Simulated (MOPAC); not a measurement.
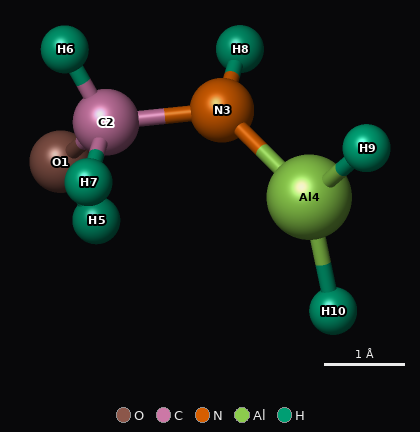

The structure as given in the input (ball-and-stick view, seen at a tilt; atoms are numbered from 1 in the order of the input). Sticks mark near contacts.

**Geometry relaxation of CH6AlNO (part 1 of 3)**

- system: CH6AlNO, SMILES OC[NH][AlH2]
- method: PM6, closed shell (MOPAC 23.2.5)

The atoms were displaced at random from an optimised geometry.

**Input file (job.mop)**
```
PM6 GNORM=0.05 CYCLES=300 PRECISE AUX(PRECISION=6) THREADS=1
PM6 optimise

O 0.488859 1 0.074537 1 -1.996692 1
C 0.569662 1 -0.596021 1 -0.761570 1
N -0.591752 1 -0.386792 1 0.095105 1
Al -0.468029 1 0.601740 1 1.611998 1
H 0.252358 1 0.942786 1 -1.882834 1
H 0.767079 1 -1.631763 1 -0.973540 1
H 1.477929 1 -0.188299 1 -0.192705 1
H -1.434275 1 -0.844508 1 -0.369637 1
H -0.544778 1 -0.143790 1 2.926703 1
H -0.451592 1 2.129580 1 1.553317 1
```

Command:
```bash
mopac job.mop
```

**What the program printed**
```
MOPAC v23.2.5
PM6 CALCULATION RESULTS

 *  PM6        - The PM6 Hamiltonian to be used
 *  PRECISE    - TIGHTER CRITERIA TO BE USED
 *  THREADS=1  - MULTI-THREADING NOT USED
 *  CYCLES=    - DO A MAXIMUM OF 300 STEPS
 *  GNORM      - EXIT WHEN GRADIENT NORM DROPS BELOW 0.050
 *  AUX        - OUTPUT AUXILIARY INFORMATION
PM6 GNORM=0.05 CYCLES=300 PRECISE AUX(PRECISION=6) THREADS=1
 PM6 optimise

   ATOM   CHEMICAL          X               Y               Z
  NUMBER   SYMBOL      (ANGSTROMS)     (ANGSTROMS)     (ANGSTROMS)

     1       O          0.48885900  *   0.07453700  *  -1.99669200  *
     2       C          0.56966200  *  -0.59602100  *  -0.76157000  *
     3       N         -0.59175200  *  -0.38679200  *   0.09510500  *
     4      Al         -0.46802900  *   0.60174000  *   1.61199800  *
     5       H          0.25235800  *   0.94278600  *  -1.88283400  *
     6       H          0.76707900  *  -1.63176300  *  -0.97354000  *
     7       H          1.47792900  *  -0.18829900  *  -0.19270500  *
     8       H         -1.43427500  *  -0.84450800  *  -0.36963700  *
     9       H         -0.54477800  *  -0.14379000  *   2.92670300  *
    10       H         -0.45159200  *   2.12958000  *   1.55331700  *

          CARTESIAN COORDINATES

    NO.       ATOM           X           Y           Z

     1         O          0.4889      0.0745     -1.9967
     2         C          0.5697     -0.5960     -0.7616
     3         N         -0.5918     -0.3868      0.0951
     4        Al         -0.4680      0.6017      1.6120
     5         H          0.2524      0.9428     -1.8828
     6         H          0.7671     -1.6318     -0.9735
     7         H          1.4779     -0.1883     -0.1927
     8         H         -1.4343     -0.8445     -0.3696
     9         H         -0.5448     -0.1438      2.9267
    10         H         -0.4516      2.1296      1.5533

           Empirical Formula: C H6 N O Al  =    10 atoms

      MOLECULAR POINT GROUP   :   C1

      RHF CALCULATION, NO. OF DOUBLY OCCUPIED LEVELS = 12

          Geometry optimization using EF

          DIAGONAL MATRIX USED AS START HESSIAN
```

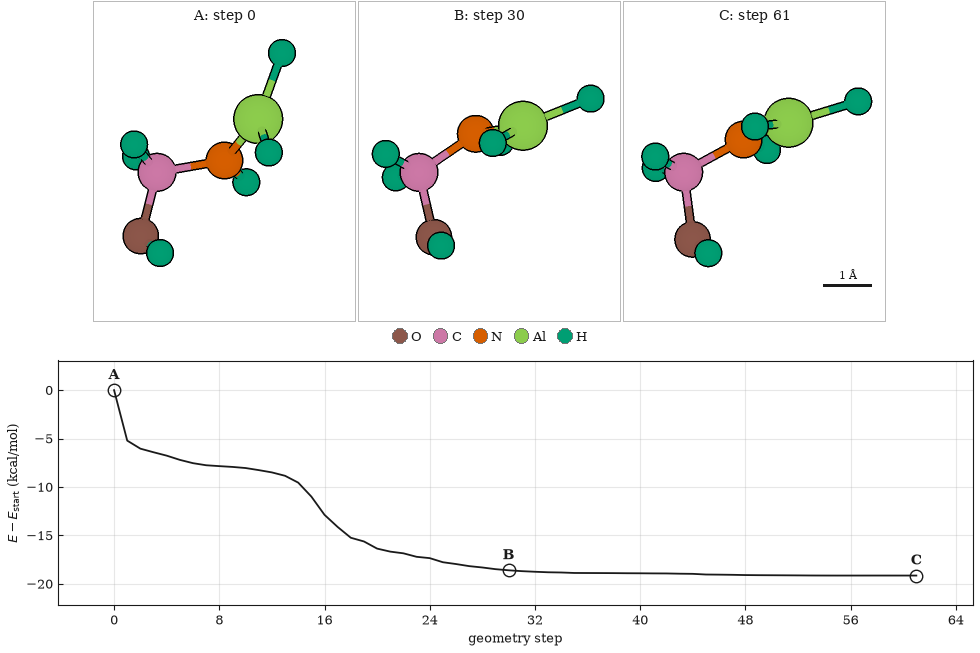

Frames of the relaxation (ball-and-stick view, seen at a tilt) above the curves, on which the letters mark them (steps are counted from 0).

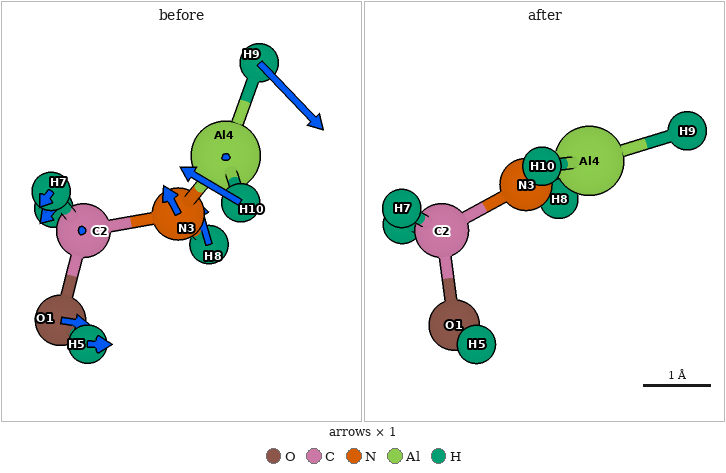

Before (left) and after (right) the relaxation, at one scale (ball-and-stick view, seen at a tilt). The blue arrows give the displacements, at true length. H9 moves most after the best rigid fit: 1.42 Å. Largest moves by element: H 1.42 Å, N 0.51 Å, O 0.47 Å, C 0.11 Å, Al 0.11 Å. Distances before and after: O1–H5 0.907 → 0.970 Å, Al4–H9 1.513 → 1.563 Å, C2–H6 1.075 → 1.115 Å, C2–H7 1.147 → 1.109 Å. Among the angles that change: Al4–N3–H8 130.7° → 118.7°, N3–C2–H7 106.8° → 113.4°, O1–C2–H6 107.2° → 101.2°. Over 61 geometry steps the energy falls by 19.1 kcal/mol. Largest force component: 2.6 eV/Å at the start, 0.00097 eV/Å at the end. (Atoms are counted from 1 in the order of the input.)

```
 CYCLE:     1 TIME:   0.004 TIME LEFT:  2.00D  GRAD.:   112.827 HEAT:  19.37939
 CYCLE:     2 TIME:   0.004 TIME LEFT:  2.00D  GRAD.:    50.758 HEAT:  14.16852
 CYCLE:     3 TIME:   0.008 TIME LEFT:  2.00D  GRAD.:    49.406 HEAT:  13.33861
 CYCLE:     4 TIME:   0.000 TIME LEFT:  2.00D  GRAD.:    52.262 HEAT:  12.96724
 CYCLE:     5 TIME:   0.004 TIME LEFT:  2.00D  GRAD.:    44.921 HEAT:  12.61656
 CYCLE:     6 TIME:   0.004 TIME LEFT:  2.00D  GRAD.:    37.067 HEAT:  12.18073
 CYCLE:     7 TIME:   0.000 TIME LEFT:  2.00D  GRAD.:    27.884 HEAT:  11.83968
 CYCLE:     8 TIME:   0.004 TIME LEFT:  2.00D  GRAD.:    14.400 HEAT:  11.62459
 CYCLE:     9 TIME:   0.004 TIME LEFT:  2.00D  GRAD.:    12.249 HEAT:  11.53425
 CYCLE:    10 TIME:   0.000 TIME LEFT:  2.00D  GRAD.:     7.911 HEAT:  11.45260
 CYCLE:    11 TIME:   0.004 TIME LEFT:  2.00D  GRAD.:     8.381 HEAT:  11.33743
 CYCLE:    12 TIME:   0.000 TIME LEFT:  2.00D  GRAD.:    11.355 HEAT:  11.12296
 CYCLE:    13 TIME:   0.004 TIME LEFT:  2.00D  GRAD.:    13.068 HEAT:  10.88616
 CYCLE:    14 TIME:   0.004 TIME LEFT:  2.00D  GRAD.:    15.649 HEAT:  10.53654
 CYCLE:    15 TIME:   0.004 TIME LEFT:  2.00D  GRAD.:    19.464 HEAT:  9.830921
 CYCLE:    16 TIME:   0.000 TIME LEFT:  2.00D  GRAD.:    27.624 HEAT:  8.388714
 CYCLE:    17 TIME:   0.004 TIME LEFT:  2.00D  GRAD.:    40.815 HEAT:  6.505058
 CYCLE:    18 TIME:   0.004 TIME LEFT:  2.00D  GRAD.:    44.850 HEAT:  5.250564
 CYCLE:    19 TIME:   0.004 TIME LEFT:  2.00D  GRAD.:    26.730 HEAT:  4.137520
 CYCLE:    20 TIME:   0.008 TIME LEFT:  2.00D  GRAD.:    33.963 HEAT:  3.754022
 CYCLE:    21 TIME:   0.000 TIME LEFT:  2.00D  GRAD.:    12.678 HEAT:  3.016737
 CYCLE:    22 TIME:   0.004 TIME LEFT:  2.00D  GRAD.:    13.652 HEAT:  2.705376
 CYCLE:    23 TIME:   0.004 TIME LEFT:  2.00D  GRAD.:    12.317 HEAT:  2.530174
 CYCLE:    24 TIME:   0.000 TIME LEFT:  2.00D  GRAD.:    13.756 HEAT:  2.170247
 CYCLE:    25 TIME:   0.004 TIME LEFT:  2.00D  GRAD.:    12.823 HEAT:  2.033128
 CYCLE:    26 TIME:   0.004 TIME LEFT:  2.00D  GRAD.:    13.437 HEAT:  1.609979
 CYCLE:    27 TIME:   0.000 TIME LEFT:  2.00D  GRAD.:    11.738 HEAT:  1.422623
 CYCLE:    28 TIME:   0.004 TIME LEFT:  2.00D  GRAD.:    14.106 HEAT:  1.207271
 CYCLE:    29 TIME:   0.004 TIME LEFT:  2.00D  GRAD.:    14.782 HEAT:  1.067233
 CYCLE:    30 TIME:   0.004 TIME LEFT:  2.00D  GRAD.:     9.107 HEAT: 0.8939910
 CYCLE:    31 TIME:   0.004 TIME LEFT:  2.00D  GRAD.:    10.594 HEAT: 0.7761983
 CYCLE:    32 TIME:   0.000 TIME LEFT:  2.00D  GRAD.:     7.194 HEAT: 0.6887992
 CYCLE:    33 TIME:   0.004 TIME LEFT:  2.00D  GRAD.:     4.208 HEAT: 0.6260583
 CYCLE:    34 TIME:   0.000 TIME LEFT:  2.00D  GRAD.:     3.134 HEAT: 0.5727137
 CYCLE:    35 TIME:   0.004 TIME LEFT:  2.00D  GRAD.:     2.909 HEAT: 0.5499380
 CYCLE:    36 TIME:   0.004 TIME LEFT:  2.00D  GRAD.:     2.699 HEAT: 0.5007616
 CYCLE:    37 TIME:   0.000 TIME LEFT:  2.00D  GRAD.:     1.820 HEAT: 0.4953736
 CYCLE:    38 TIME:   0.004 TIME LEFT:  2.00D  GRAD.:     1.651 HEAT: 0.4906848
 CYCLE:    39 TIME:   0.004 TIME LEFT:  2.00D  GRAD.:     1.318 HEAT: 0.4843893
 CYCLE:    40 TIME:   0.000 TIME LEFT:  2.00D  GRAD.:     1.398 HEAT: 0.4727521
 CYCLE:    41 TIME:   0.004 TIME LEFT:  2.00D  GRAD.:     1.481 HEAT: 0.4669838
 CYCLE:    42 TIME:   0.000 TIME LEFT:  2.00D  GRAD.:     1.772 HEAT: 0.4564648
 CYCLE:    43 TIME:   0.004 TIME LEFT:  2.00D  GRAD.:     1.822 HEAT: 0.4508395
 CYCLE:    44 TIME:   0.004 TIME LEFT:  2.00D  GRAD.:     3.901 HEAT: 0.4254984
 CYCLE:    45 TIME:   0.004 TIME LEFT:  2.00D  GRAD.:     3.358 HEAT: 0.4099735
 CYCLE:    46 TIME:   0.000 TIME LEFT:  2.00D  GRAD.:     4.661 HEAT: 0.3410348
 CYCLE:    47 TIME:   0.004 TIME LEFT:  2.00D  GRAD.:     2.398 HEAT: 0.3275642
 CYCLE:    48 TIME:   0.004 TIME LEFT:  2.00D  GRAD.:     2.216 HEAT: 0.3104324
 CYCLE:    49 TIME:   0.000 TIME LEFT:  2.00D  GRAD.:     1.980 HEAT: 0.2842214
 CYCLE:    50 TIME:   0.004 TIME LEFT:  2.00D  GRAD.:     2.892 HEAT: 0.2721486
 CYCLE:    51 TIME:   0.004 TIME LEFT:  2.00D  GRAD.:     1.357 HEAT: 0.2651426
 CYCLE:    52 TIME:   0.000 TIME LEFT:  2.00D  GRAD.:     1.112 HEAT: 0.2580639
 CYCLE:    53 TIME:   0.004 TIME LEFT:  2.00D  GRAD.:     1.059 HEAT: 0.2500102
 CYCLE:    54 TIME:   0.004 TIME LEFT:  2.00D  GRAD.:     1.003 HEAT: 0.2402343
 CYCLE:    55 TIME:   0.000 TIME LEFT:  2.00D  GRAD.:     0.912 HEAT: 0.2357864
 CYCLE:    56 TIME:   0.004 TIME LEFT:  2.00D  GRAD.:     0.828 HEAT: 0.2333016
 CYCLE:    57 TIME:   0.004 TIME LEFT:  2.00D  GRAD.:     0.866 HEAT: 0.2336694
 CYCLE:    58 TIME:   0.000 TIME LEFT:  2.00D  GRAD.:     0.621 HEAT: 0.2344179
 CYCLE:    59 TIME:   0.004 TIME LEFT:  2.00D  GRAD.:     0.325 HEAT: 0.2352791
 CYCLE:    60 TIME:   0.004 TIME LEFT:  2.00D  GRAD.:     0.162 HEAT: 0.2347075
 CYCLE:    61 TIME:   0.004 TIME LEFT:  2.00D  GRAD.:     0.081 HEAT: 0.2341966
 CYCLE:    62 TIME:   0.000 TIME LEFT:  2.00D  GRAD.:     0.044 HEAT: 0.2339141

     GRADIENT =  0.04364 IS LESS THAN CUTOFF =  0.05000

 -------------------------------------------------------------------------------
 PM6 GNORM=0.05 CYCLES=300 PRECISE AUX(PRECISION=6) THREADS=1
 PM6 optimise

     GEOMETRY OPTIMISED USING EIGENVECTOR FOLLOWING (EF).
     SCF FIELD WAS ACHIEVED

                              PM6 CALCULATION

          FINAL HEAT OF FORMATION =          0.23391 KCAL/MOL =       0.97870 KJ/MOL

          COSMO AREA              =        118.64 SQUARE ANGSTROMS
          COSMO VOLUME            =        107.48 CUBIC ANGSTROMS

          GRADIENT NORM           =          0.04364          =       0.01380 PER ATOM
          IONIZATION POTENTIAL    =          9.873397 EV
          HOMO LUMO ENERGIES (EV) =         -9.873  1.223
          NO. OF FILLED LEVELS    =         12
          MOLECULAR WEIGHT        =         75.0460         POINT GROUP:  C1

          MOLECULAR DIMENSIONS (Angstroms)

            Atom       Atom       Distance
            H     9    H     6     4.98174
            H     8    H    10     3.46511
            H     5    N     3     2.28643

          SCF CALCULATIONS        =         69

          WALL-CLOCK TIME         =      0.184 SECONDS
          COMPUTATION TIME        =      0.182 SECONDS

   ATOM   CHEMICAL          X               Y               Z
  NUMBER   SYMBOL      (ANGSTROMS)     (ANGSTROMS)     (ANGSTROMS)

     1       O          0.15571884  *   0.21951791  *  -1.88005108  *
     2       C          0.65606615  *  -0.56557936  *  -0.77738313  *
     3       N         -0.33654732  *  -0.67633562  *   0.28375221  *
     4      Al         -0.49798508  *   0.62308430  *   1.48538309  *
     5       H          0.13538159  *   1.17008561  *  -1.68796832  *
     6       H          0.82243999  *  -1.55086948  *  -1.27203311  *
     7       H          1.62215958  *  -0.14190428  *  -0.43544192  *
     8       H         -1.18375875  *  -1.18606725  *  -0.01216518  *
     9       H         -1.76778031  *   0.60593616  *   2.39629617  *
    10       H          0.67093368  *   1.65304479  *   1.61433482  *

                             CARTESIAN COORDINATES

   1    O        0.155718842     0.219517914    -1.880051085
   2    C        0.656066154    -0.565579357    -0.777383129
   3    N       -0.336547321    -0.676335623     0.283752210
   4   Al       -0.497985084     0.623084296     1.485383086
   5    H        0.135381592     1.170085612    -1.687968316
   6    H        0.822439987    -1.550869476    -1.272033113
   7    H        1.622159577    -0.141904282    -0.435441917
   8    H       -1.183758755    -1.186067250    -0.012165185
   9    H       -1.767780310     0.605936160     2.396296173
  10    H        0.670933676     1.653044792     1.614334821

           Empirical Formula: C H6 N O Al  =    10 atoms

      MOLECULAR POINT GROUP   :   C1

                  EIGENVALUES
 -31.07707 -28.72394 -23.41091 -18.66313 -16.56907 -15.79748 -14.74022 -13.77910
 -11.89299 -11.66084 -11.05310  -9.87340   1.22276   2.44593   2.80469   4.36420
   4.92626   5.23158   5.35140   5.79453   6.18942   7.00759 107.19420 107.34534
 107.69115 109.06760 109.11771

              NET ATOMIC CHARGES AND DIPOLE CONTRIBUTIONS

  ATOM NO.   TYPE          CHARGE      No. of ELECS.   s-Pop       p-Pop       d-Pop
    1          O          -0.600624        6.6006     1.81711     4.78351
    2          C           0.180832        3.8192     1.09394     2.72522
    3          N          -0.626198        5.6262     1.55623     4.06997
    4         Al           0.401180        2.5988     1.02102     1.54071     0.03709
    5          H           0.305646        0.6944     0.69435
    6          H           0.133570        0.8664     0.86643
    7          H           0.112849        0.8872     0.88715
    8          H           0.263028        0.7370     0.73697
    9          H          -0.081831        1.0818     1.08183
   10          H          -0.088452        1.0885     1.08845
 DIPOLE           X         Y         Z       TOTAL
 POINT-CHG.     0.693     0.317     1.584     1.758
 HYBRID        -0.491     0.305    -0.565     0.808
 SUM            0.202     0.622     1.019     1.211

          ATOMIC ORBITAL ELECTRON POPULATIONS

     Atom    s        px        py        pz      x^2-y^2     xz        z^2       yz        xy
    1  O   1.81711   1.89832   1.34705   1.53814
    2  C   1.09394   0.93407   0.99028   0.80087
    3  N   1.55623   1.25418   1.48617   1.32963
    4 Al   1.02102   0.65245   0.44685   0.44141   0.00611   0.00767   0.00647   0.00913   0.00771
    5  H   0.69435
    6  H   0.86643
    7  H   0.88715
    8  H   0.73697
    9  H   1.08183
   10  H   1.08845

 *                    *
 * JOB ENDED NORMALLY *
 *                    *

 TOTAL JOB TIME:             0.18 SECONDS

 == MOPAC DONE ==
```

**Trajectory as extended XYZ (Å, eV, eV/Å), 46 of the 62 frames kept, from step=0 to step=61**
```
10
Properties=species:S:1:pos:R:3:forces:R:3 step=0 energy=0.84037
O     0.4889    0.0745   -1.9967    0.1087  -1.0063  -0.7270
C     0.5697   -0.5960   -0.7616    1.0585   0.8333   2.5807
N    -0.5918   -0.3868    0.0951   -0.5128  -0.8101  -1.2248
Al   -0.4680    0.6017    1.6120   -0.7155  -0.4672  -1.3481
H     0.2524    0.9428   -1.8828   -0.4370   1.5834  -0.1757
H     0.7671   -1.6318   -0.9735   -0.0718  -0.7635  -0.5451
H     1.4779   -0.1883   -0.1927   -0.0568  -0.2605  -0.6523
H    -1.4343   -0.8445   -0.3696    0.3961   0.7254   1.1494
H    -0.5448   -0.1438    2.9267   -0.0204  -0.7439   1.1567
H    -0.4516    2.1296    1.5533    0.2510   0.9095  -0.2139
10
Properties=species:S:1:pos:R:3:forces:R:3 step=1 energy=0.61440
O     0.4837    0.0675   -2.0119    0.0858  -0.5941   0.5546
C     0.5782   -0.5773   -0.7016    0.7636  -0.4954  -0.7260
N    -0.6002   -0.3929    0.0713   -0.3843   0.2231   0.5205
Al   -0.4642    0.5928    1.5960   -0.8178  -0.3382  -0.3004
H     0.2465    0.9753   -1.8845   -0.2053   0.7013  -0.2514
H     0.7627   -1.6450   -0.9898   -0.1053   0.1429  -0.1380
H     1.4768   -0.1950   -0.2101    0.5795   0.1687  -0.0073
H    -1.4307   -0.8262   -0.3396   -0.2011   0.1593   0.4295
H    -0.5425   -0.1593    2.9567    0.0477  -0.2042   0.1289
H    -0.4433    2.1463    1.5542    0.2371   0.2367  -0.2104
10
Properties=species:S:1:pos:R:3:forces:R:3 step=3 energy=0.56231
O     0.4817    0.0559   -1.9963   -0.0847   0.5782  -0.3884
C     0.6015   -0.5933   -0.7240   -0.1863   0.4625   0.4720
N    -0.5987   -0.3839    0.0606    0.6276   0.6406   0.9550
Al   -0.4840    0.5913    1.6126   -0.4342  -0.0136  -1.1250
H     0.2387    1.0182   -1.9136    0.0799  -0.5329   0.0465
H     0.7564   -1.6411   -1.0135    0.0326  -0.3302  -0.1624
H     1.5020   -0.1857   -0.2184    0.1887  -0.0883  -0.0983
H    -1.4397   -0.8090   -0.2798   -0.3542  -0.2211  -0.0378
H    -0.5365   -0.1697    2.9538   -0.0276  -0.3072   0.4254
H    -0.4268    2.1592    1.5271    0.1581  -0.1880  -0.0871
```
